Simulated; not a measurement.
Single-point calculation of GdClF (part 2 of 3)

Continued. System: GdClF (slab, 3 atoms in the cell). Method: DFT, PBE, dispersion d3bj, paw_fr, spin-orbit coupling; cutoff 420 eV, 15×15×1 k-mesh, Gaussian smearing of 0.1 eV.

Geometry of the input (Å; fractional positions):
```
3.6970  0.0000  0.0000
-1.8485  3.2017  0.0000
0.0000  0.0000  32.0000
Gd 0.0000  0.0000  0.5067
F  0.3333  0.6667  0.5420
Cl 0.6667  0.3333  0.4513
```

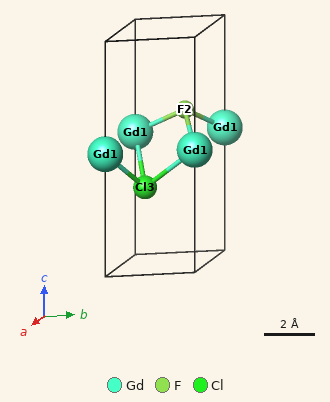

Fig. 1: The input geometry (ball-and-stick view of the cell of the calculation, with the vacuum cut short, seen slightly off an axis; atoms are numbered from 1 in the order of the input).

### Log, continued
```
SCF iter   1: F=—  HF=-11234.208850 eV  |F-HF|=—  |Δ(HF+E_count)|=         —  Δρ=1.22e-1  dr2=3.38e0  dr2_m=1.29e1  ethr=3.10e-3  |M|=6.61e0 ∫|m|=6.76e0 μB  |m|>n=3.5e-1 m-floor=3.5e-1 τ_xc=4.0e-15 mc-row=3.5e-1  β_m=1.00  ⟨swp⟩=10.1  Hψ=11634  notcnv=0
preconditioner: auto → none  [metal: Δε(μ)=0.038 eV  Ē_g=8.418 eV  σ=0.100 eV  W_gap=0.21  n_scr=18 (ndim 8)  ℏωp=9.5 eV  f_vac=0.793  D(μ)=6.72/eV (n_scr^D=18)  sad-step TF]
SCF iter   2: F=—  HF=-11232.065330 eV  |F-HF|=—  |Δ(HF+E_count)|=    2.14e0  Δρ=2.95e-2  dr2=1.30e0  dr2_m=7.57e-1  ethr=3.10e-3  |M|=7.11e0 ∫|m|=7.15e0 μB  |m|>n=6.0e-1 m-floor=6.0e-1 τ_xc=1.5e-3 mc-row=6.0e-1 uncertified=8022  β_m=1.00  ⟨swp⟩=4.6  Hψ=4650  notcnv=0
SCF iter   3: F=—  HF=-11233.153239 eV  |F-HF|=—  |Δ(HF+E_count)|=    1.09e0  Δρ=2.93e-2  dr2=3.09e0  dr2_m=7.35e-1  ethr=3.10e-3  |M|=5.94e0 ∫|m|=6.08e0 μB  |m|>n=4.7e-1 m-floor=4.7e-1 τ_xc=2.1e-3 mc-row=4.7e-1 uncertified=7491  β_m=0.30  ⟨swp⟩=4.6  Hψ=5586  notcnv=0
SCF iter   4: F=—  HF=-11234.418692 eV  |F-HF|=—  |Δ(HF+E_count)|=    1.27e0  Δρ=2.01e-2  dr2=8.99e-1  dr2_m=3.51e-1  ethr=3.10e-3  |M|=7.42e0 ∫|m|=7.43e0 μB  |m|>n=4.2e-1 m-floor=4.2e-1 τ_xc=2.0e-3 mc-row=4.2e-1 uncertified=7467  β_m=1.00  ⟨swp⟩=4.5  Hψ=4445  notcnv=0  defer=1
SCF iter   5: F=—  HF=-11234.614347 eV  |F-HF|=—  |Δ(HF+E_count)|=   1.96e-1  Δρ=6.80e-3  dr2=1.43e-1  dr2_m=1.81e-2  ethr=2.81e-3  |M|=7.33e0 ∫|m|=7.35e0 μB  |m|>n=4.5e-1 m-floor=4.5e-1 τ_xc=2.7e-3 mc-row=4.5e-1 uncertified=11349  β_m=0.30  ⟨swp⟩=3.7  Hψ=3403  notcnv=0
SCF iter   6: F=—  HF=-11235.108963 eV  |F-HF|=—  |Δ(HF+E_count)|=   4.95e-1  Δρ=6.38e-3  dr2=4.67e-3  dr2_m=3.54e-2  ethr=4.48e-4  |M|=7.20e0 ∫|m|=7.22e0 μB  |m|>n=4.8e-1 m-floor=4.8e-1 τ_xc=3.1e-3 mc-row=4.8e-1 uncertified=12303  β_m=0.30  ⟨swp⟩=2.8  Hψ=3811  notcnv=0
SCF iter   7: F=—  HF=-11235.356699 eV  |F-HF|=—  |Δ(HF+E_count)|=   2.48e-1  Δρ=4.16e-3  dr2=5.45e-2  dr2_m=1.76e-3  ethr=1.46e-5  |M|=7.36e0 ∫|m|=7.38e0 μB  |m|>n=6.8e-1 m-floor=6.8e-1 τ_xc=3.7e-3 mc-row=6.8e-1 uncertified=5354  β_m=1.00  ⟨swp⟩=3.3  Hψ=5190  notcnv=0
SCF iter   8: F=—  HF=-11235.485780 eV  |F-HF|=—  |Δ(HF+E_count)|=   1.29e-1  Δρ=1.74e-3  dr2=6.25e-3  dr2_m=2.63e-3  ethr=1.46e-5  |M|=7.30e0 ∫|m|=7.33e0 μB  |m|>n=5.3e-1 m-floor=5.3e-1 τ_xc=3.7e-3 mc-row=5.3e-1 uncertified=11924  β_m=0.30  ⟨swp⟩=3.1  Hψ=4193  notcnv=0
SCF iter   9: F=—  HF=-11235.544257 eV  |F-HF|=—  |Δ(HF+E_count)|=   5.85e-2  Δρ=2.04e-3  dr2=1.31e-2  dr2_m=1.42e-4  ethr=1.46e-5  |M|=7.35e0 ∫|m|=7.38e0 μB  |m|>n=5.5e-1 m-floor=5.5e-1 τ_xc=3.7e-3 mc-row=5.5e-1 uncertified=11642  β_m=1.00  ⟨swp⟩=2.6  Hψ=3823  notcnv=0
SCF iter  10: F=—  HF=-11235.573568 eV  |F-HF|=—  |Δ(HF+E_count)|=   2.93e-2  Δρ=1.43e-3  dr2=7.32e-5  dr2_m=1.78e-3  ethr=1.46e-5  |M|=7.29e0 ∫|m|=7.32e0 μB  |m|>n=5.7e-1 m-floor=5.7e-1 τ_xc=3.9e-3 mc-row=5.7e-1 uncertified=8012  β_m=0.30  ⟨swp⟩=2.8  Hψ=4000  notcnv=0
SCF iter  11: F=—  HF=-11235.588368 eV  |F-HF|=—  |Δ(HF+E_count)|=   1.48e-2  Δρ=5.63e-4  dr2=9.94e-4  dr2_m=9.94e-5  ethr=2.29e-7  |M|=7.32e0 ∫|m|=7.35e0 μB  |m|>n=6.5e-1 m-floor=6.5e-1 τ_xc=4.1e-3 mc-row=6.5e-1 uncertified=5692  β_m=0.30  ⟨swp⟩=3.7  Hψ=5001  notcnv=0
SCF iter  12: F=—  HF=-11235.595860 eV  |F-HF|=—  |Δ(HF+E_count)|=   7.49e-3  Δρ=1.05e-3  dr2=1.29e-3  dr2_m=9.65e-4  ethr=2.29e-7  |M|=7.28e0 ∫|m|=7.31e0 μB  |m|>n=6.2e-1 m-floor=6.2e-1 τ_xc=4.2e-3 mc-row=6.2e-1 uncertified=6591  β_m=0.30  ⟨swp⟩=3.0  Hψ=3809  notcnv=0
SCF iter  13: F=—  HF=-11235.599368 eV  |F-HF|=—  |Δ(HF+E_count)|=   3.51e-3  Δρ=4.96e-4  dr2=8.26e-4  dr2_m=1.57e-4  ethr=2.29e-7  |M|=7.33e0 ∫|m|=7.36e0 μB  |m|>n=6.5e-1 m-floor=6.5e-1 τ_xc=4.4e-3 mc-row=6.5e-1 uncertified=5607  β_m=1.00  ⟨swp⟩=3.5  Hψ=4228  notcnv=0
SCF iter  14: F=—  HF=-11235.601033 eV  |F-HF|=—  |Δ(HF+E_count)|=   1.66e-3  Δρ=3.88e-4  dr2=5.08e-4  dr2_m=3.34e-6  ethr=2.29e-7  |M|=7.33e0 ∫|m|=7.36e0 μB  |m|>n=4.7e-1 m-floor=4.7e-1 τ_xc=4.3e-3 mc-row=4.7e-1 uncertified=13576  β_m=1.00  ⟨swp⟩=2.8  Hψ=3660  notcnv=0
SCF iter  15: F=—  HF=-11235.602050 eV  |F-HF|=—  |Δ(HF+E_count)|=   1.02e-3  Δρ=1.75e-4  dr2=1.05e-4  dr2_m=1.57e-5  ethr=2.29e-7  |M|=7.33e0 ∫|m|=7.35e0 μB  |m|>n=4.7e-1 m-floor=4.8e-1 τ_xc=4.3e-3 mc-row=4.8e-1 uncertified=13338  β_m=0.30  ⟨swp⟩=2.7  Hψ=3614  notcnv=0
Mixer restart at iter 15: flushing history
spin-set hold released at iteration 15 (site moments contracting): the magnetisation degrees of freedom join the quasi-Newton model from the next iteration; the mixer history was flushed
SCF iter  16: F=—  HF=-11235.602694 eV  |F-HF|=—  |Δ(HF+E_count)|=   6.44e-4  Δρ=9.30e-4  dr2=1.88e-3  dr2_m=7.51e-4  ethr=2.29e-7  |M|=7.29e0 ∫|m|=7.32e0 μB  |m|>n=4.4e-1 m-floor=4.5e-1 τ_xc=4.3e-3 mc-row=4.5e-1 uncertified=16018  β_m=0.32  ⟨swp⟩=3.1  Hψ=3969  notcnv=0
SCF iter  17: F=—  HF=-11235.604615 eV  |F-HF|=—  |Δ(HF+E_count)|=   1.92e-3  Δρ=3.02e-3  dr2=3.13e-2  dr2_m=6.82e-3  ethr=2.29e-7  |M|=7.44e0 ∫|m|=7.47e0 μB  |m|>n=4.0e-1 m-floor=4.1e-1 τ_xc=4.4e-3 mc-row=4.1e-1 uncertified=19307  β_m=0.04  ⟨swp⟩=4.8  Hψ=5716  notcnv=0  recentre
SCF iter  18: F=—  HF=-11235.602796 eV  |F-HF|=—  |Δ(HF+E_count)|=   1.82e-3  Δρ=2.12e-4  dr2=1.05e-5  dr2_m=3.92e-5  ethr=2.29e-7  |M|=7.32e0 ∫|m|=7.34e0 μB  |m|>n=4.1e-1 m-floor=4.2e-1 τ_xc=4.4e-3 mc-row=4.2e-1 uncertified=18688  β_m=0.37  ⟨swp⟩=4.2  Hψ=4931  notcnv=0
SCF iter  19: F=—  HF=-11235.603224 eV  |F-HF|=—  |Δ(HF+E_count)|=   4.28e-4  Δρ=7.93e-4  dr2=2.14e-3  dr2_m=4.88e-4  ethr=3.28e-8  |M|=7.35e0 ∫|m|=7.38e0 μB  |m|>n=1.7e-1 m-floor=1.7e-1 τ_xc=4.4e-3 mc-row=1.7e-1 uncertified=41167  β_m=0.28  ⟨swp⟩=3.8  Hψ=5003  notcnv=0  recentre
SCF iter  20: F=—  HF=-11235.603217 eV  |F-HF|=—  |Δ(HF+E_count)|=   7.35e-6  Δρ=7.00e-4  dr2=1.67e-3  dr2_m=3.96e-4  ethr=3.28e-8  |M|=7.35e0 ∫|m|=7.38e0 μB  |m|>n=9.8e-2 m-floor=1.0e-1 τ_xc=4.4e-3 mc-row=1.0e-1 uncertified=46384  β_m=0.22  ⟨swp⟩=2.2  Hψ=3330  notcnv=0
SCF iter  21: F=—  HF=-11235.603147 eV  |F-HF|=—  |Δ(HF+E_count)|=   6.94e-5  Δρ=6.24e-5  dr2=2.67e-6  dr2_m=3.41e-6  ethr=3.28e-8  |M|=7.32e0 ∫|m|=7.35e0 μB  |m|>n=5.9e-4 m-floor=6.4e-4 τ_xc=4.5e-3 mc-row=6.4e-4 uncertified=34802  β_m=0.34  ⟨swp⟩=3.9  Hψ=4425  notcnv=0
SCF iter  22: F=—  HF=-11235.603146 eV  |F-HF|=—  |Δ(HF+E_count)|=   1.49e-6  Δρ=4.23e-5  dr2=1.78e-6  dr2_m=1.57e-6  ethr=8.35e-9  |M|=7.32e0 ∫|m|=7.35e0 μB  |m|>n=0.0e0 m-floor=2.8e-6 τ_xc=4.5e-3 mc-row=2.8e-6 uncertified=136722  β_m=0.67  ⟨swp⟩=2.4  Hψ=3273  notcnv=0
SCF iter  23: F=—  HF=-11235.603149 eV  |F-HF|=—  |Δ(HF+E_count)|=   2.89e-6  Δρ=5.16e-5  dr2=8.63e-6  dr2_m=2.32e-6  ethr=5.56e-9  |M|=7.32e0 ∫|m|=7.35e0 μB  |m|>n=0.0e0 m-floor=0.0e0 τ_xc=4.5e-3 mc-row=0.0e0 uncertified=35698  β_m=0.84  ⟨swp⟩=3.5  Hψ=4590  notcnv=0  recentre
SCF iter  24: F=—  HF=-11235.603152 eV  |F-HF|=—  |Δ(HF+E_count)|=   3.34e-6  Δρ=8.66e-5  dr2=3.10e-5  dr2_m=5.02e-6  ethr=5.56e-9  |M|=7.32e0 ∫|m|=7.34e0 μB  |m|>n=0.0e0 m-floor=0.0e0 τ_xc=4.5e-3 mc-row=0.0e0 uncertified=47515  β_m=0.54  ⟨swp⟩=3.8  Hψ=4328  notcnv=0
SCF iter  25: F=—  HF=-11235.603150 eV  |F-HF|=—  |Δ(HF+E_count)|=   1.66e-6  Δρ=7.45e-5  dr2=1.90e-5  dr2_m=4.57e-6  ethr=5.56e-9  |M|=7.32e0 ∫|m|=7.34e0 μB  |m|>n=0.0e0 m-floor=0.0e0 τ_xc=4.5e-3 mc-row=0.0e0 uncertified=37585  β_m=0.72  ⟨swp⟩=3.1  Hψ=4009  notcnv=0
SCF iter  26: F=—  HF=-11235.603150 eV  |F-HF|=—  |Δ(HF+E_count)|=   6.51e-7  Δρ=4.03e-5  dr2=5.37e-6  dr2_m=1.41e-6  ethr=5.56e-9  |M|=7.32e0 ∫|m|=7.35e0 μB  |m|>n=0.0e0 m-floor=0.0e0 τ_xc=4.5e-3 mc-row=0.0e0 uncertified=36880  β_m=0.59  ⟨swp⟩=2.4  Hψ=3510  notcnv=0
SCF iter  27: F=—  HF=-11235.603149 eV  |F-HF|=—  |Δ(HF+E_count)|=   2.98e-7  Δρ=7.95e-6  dr2=2.20e-7  dr2_m=5.50e-8  ethr=5.56e-9  |M|=7.32e0 ∫|m|=7.35e0 μB  |m|>n=0.0e0 m-floor=0.0e0 τ_xc=4.5e-3 mc-row=0.0e0 uncertified=34489  β_m=0.53  ⟨swp⟩=2.9  Hψ=3232  notcnv=0
SCF iter  28: F=-11235.603149 eV  HF=-11235.603149 eV  |F-HF|=6.15e-9  |Δ(HF+E_count)|=   9.58e-9  Δρ=1.31e-6  dr2=7.60e-9  dr2_m=1.27e-9  ethr=3.13e-10  |M|=7.32e0 ∫|m|=7.35e0 μB  |m|>n=0.0e0 m-floor=0.0e0 τ_xc=4.5e-3 mc-row=0.0e0 uncertified=23301  ⟨swp⟩=9.3  Hψ=12518  notcnv=0
SCF 1, on 40 bands, converged in 28 iterations: F = -11235.603149 eV; the run's SCF on all bands comes behind
  greatest PAW one-centre occupation: 0.988 electrons in one spin orbital (limit 2), on the Gd atom at site 0 (counted from 0), in its partial waves of l = 0
The result of the SCF on 40 bands, without a stress, told ahead of the SCF on all bands, whose result is the run's:
SCF converged after 28 iterations
Magnetization: |M| = 7.3209 μB,  M = (-0.0000, +0.0000, +7.3209) μB
Absolute magnetization: 7.3467 μB (∫|m|, with the PAW one-centre terms)
  site 0: m = (-0.0000, +0.0000, +6.6818) μB, |m| = 6.6818 μB  (R = 1.00 Å)
  site 1: m = (-0.0000, +0.0000, +0.0340) μB, |m| = 0.0340 μB  (R = 1.00 Å)
  site 2: m = (-0.0000, +0.0000, +0.0127) μB, |m| = 0.0127 μB  (R = 1.14 Å)
Free energy (F): -11235.603149 eV
Harris-Foulkes:  -11235.603149 eV  (|F-HF|=6.15e-9)
Internal energy: -11235.564311 eV  (E = F + TS)
E sigma→0 (E₀):  -11235.583730 eV
Entropy (-TS):   -0.038838 eV (-12.946 meV/atom)
Fermi energy:    -3.057206 eV
--- Per-component energies (eV) ---
  E_band       = -521.064113
  E_kinetic    = 766.943015
  E_local      = -55853.231037  (includes V_loc(G=0)·N_el)
  E_nonlocal   = 402.722752
  E_hartree    = 27405.981239
  E_xc         = -418.220758
  E_vxc        = -474.877421  (∫ρ·V_xc dr)
  E_paw        = -7324.836675  (= ΣΔE_a)
  E_vpaw       = -174.593185  (= ΣTr[D̂ρ^β])
  E_aug_tail   = 0.002152  (compensation charges beyond the density's cutoff)
  E_ewald      = 23785.512594
  E_disp       = -0.437593  (pairwise vdW)
  E_smearing   = -0.038838  (= −TS)
  E_closure    = -0.000000  (closes the sum)
  Σ components = -11235.603149   (vs F -11235.603149, Δ=0.00e0)
--- Forces (eV/Å), atoms counted from 1 ---
  atom   1  Gd    -0.00000000     0.00000000     0.02027485
  atom   2  F      0.00000000     0.00000000     0.00245943
  atom   3  Cl     0.00000000     0.00000000    -0.02274021
  max |Σ_I F_I| component: 5.93e-6 eV/Å
--- Band table (eV; the first three rows and the last of 46) ---
  k-point 0: bands = ["-48.8833", "-45.8286", "-29.4099", "-29.2894", "-28.6528", "-27.9406", "-25.0422", "-24.1092", "-23.6965", "-22.7825", "-20.4778", "-20.3074", "-11.0049", "-10.9274", "-10.8844", "-10.7994", "-10.7726", "-10.7200", "-9.3309", "-9.0394", "-8.4336", "-8.3949", "-8.0714", "-7.9752", "-7.8420", "-7.8347", "-7.7200", "-7.6494", "-7.3144", "-7.1250", "-7.1164", "-3.2467", "-3.0252", "-2.8143", "-2.7880", "-2.7150", "-2.6101", "-2.4787", "-2.3981", "-2.3527"]
  k-point 1: bands = ["-48.8817", "-45.8264", "-29.4496", "-29.2523", "-28.6721", "-27.9370", "-25.0525", "-24.1242", "-23.6877", "-22.7932", "-20.4733", "-20.2983", "-10.9951", "-10.9212", "-10.8804", "-10.7938", "-10.7617", "-10.7158", "-9.3075", "-9.0162", "-8.4700", "-8.4154", "-8.1327", "-8.0163", "-7.8460", "-7.8326", "-7.7222", "-7.6500", "-7.3557", "-7.1526", "-7.1167", "-3.1827", "-3.0265", "-2.8250", "-2.7909", "-2.7144", "-2.6171", "-2.4256", "-2.3912", "-2.3109"]
  k-point 2: bands = ["-48.8769", "-45.8202", "-29.5180", "-29.1987", "-28.7135", "-27.9324", "-25.0809", "-24.1595", "-23.6696", "-22.8258", "-20.4576", "-20.2732", "-10.9999", "-10.8845", "-10.8544", "-10.8079", "-10.7184", "-10.6827", "-9.2548", "-8.9665", "-8.6143", "-8.4390", "-8.3351", "-8.0771", "-7.8562", "-7.8289", "-7.7285", "-7.6523", "-7.4510", "-7.2120", "-7.1179", "-3.0562", "-3.0305", "-2.8481", "-2.8013", "-2.7160", "-2.6321", "-2.4332", "-2.3399", "-2.2978"]
  k-point 45: bands = ["-48.8394", "-45.7709", "-29.9687", "-29.2163", "-28.3327", "-28.1006", "-25.5668", "-24.4421", "-23.6047", "-22.8680", "-20.1980", "-20.1938", "-10.8685", "-10.8242", "-10.7383", "-10.6721", "-10.5205", "-10.3052", "-9.4906", "-9.3184", "-9.1007", "-8.8801", "-8.8787", "-8.7333", "-7.8481", "-7.8214", "-7.8147", "-7.7666", "-7.6977", "-7.4887", "-7.2014", "-2.9749", "-2.9662", "-2.9621", "-2.7592", "-2.6704", "-2.6092", "-2.5380", "-2.3117", "-1.6450"]
Bands: 46, of which v1, the nominal top of the filled ones, is band 32 counted from 1 (31 counted from 0)
Projection manifold: j_resolved (fully-relativistic pseudo-atomic orbitals)
Initial density: handed on by an earlier stage of this run
Starting moments: Σ|m| = 7.39 μB on 1 of 3 sites; this step starts from the density that it was given
iter 1 solved again at ethr=2.42e-6 eV; its pass at ethr=3.10e-3 eV (dr2=7.73e-4 eV) is discarded
```

Run time: the run behind this (3 atoms in its input) took 3.3 min of wall time on 4 threads of Arm Neoverse V2, with a peak memory of 2.4 GiB. Command: `dft run input.yaml --threads 4 --pin off --max-ram 10240MiB --backend cpu --events-out ev --progress --plain --runs-dir out`. The host was shared with other jobs. The program was a development build.
